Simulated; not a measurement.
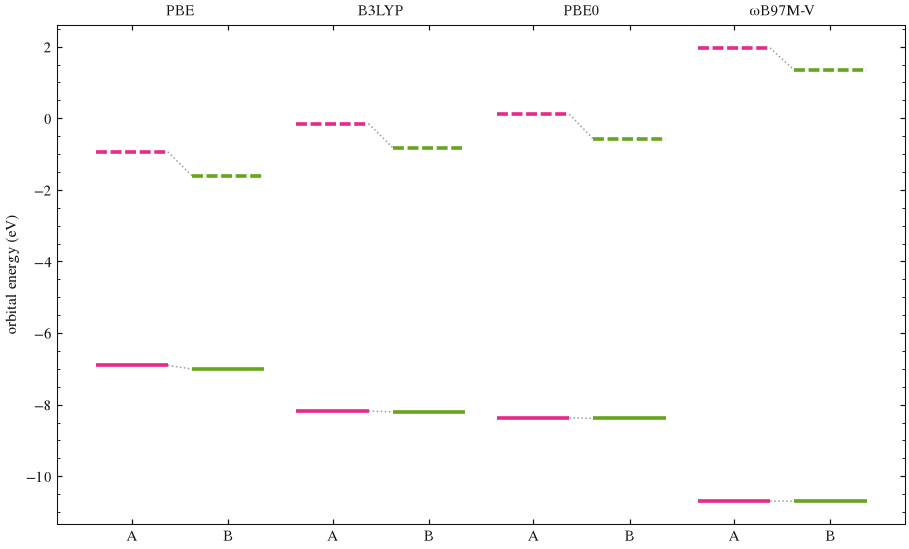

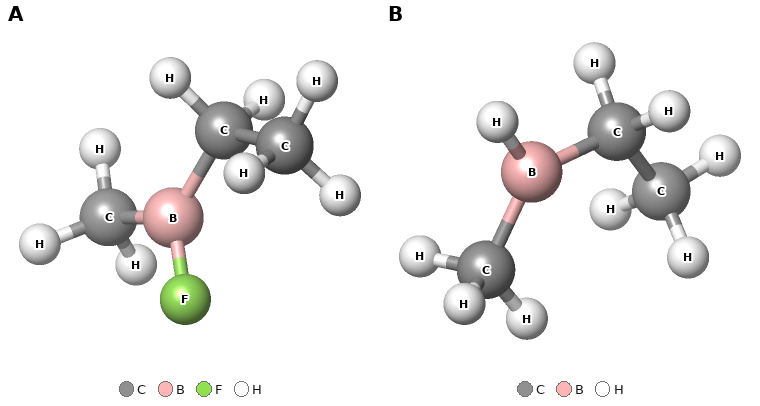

One change: A, C₃H₈BF (SMILES CCB(C)F), becomes B, C₃H₉B (SMILES CBCC). F on B is replaced by H. HOMO (solid) and LUMO (dashed) computed in def2-TZVPP at PBE0-D4/def2-TZVP geometries, both minima by their frequencies, gas phase. Empty levels above zero depend strongly on the basis.

**What does the change do to HOMO and LUMO?**

PBE: the HOMO falls by 0.10 eV, the LUMO falls by 0.67 eV, and the separation goes from 5.96 to 5.40 eV. B3LYP: the HOMO falls by 0.02 eV, the LUMO falls by 0.67 eV, and the separation goes from 8.03 to 7.38 eV. PBE0: the HOMO hardly moves, the LUMO falls by 0.70 eV, and the separation goes from 8.48 to 7.80 eV. ωB97M-V: the HOMO hardly moves, the LUMO falls by 0.62 eV, and the separation goes from 12.66 to 12.04 eV.

**Do the functionals agree on the effect?**

They agree on the direction for both levels; the HOMO shift lies between −0.10 and −0.01 eV and the LUMO shift between −0.70 and −0.62 eV, while the separations themselves differ by up to 6.7 eV between functionals.

Caveats: one conformer of each flexible molecule.
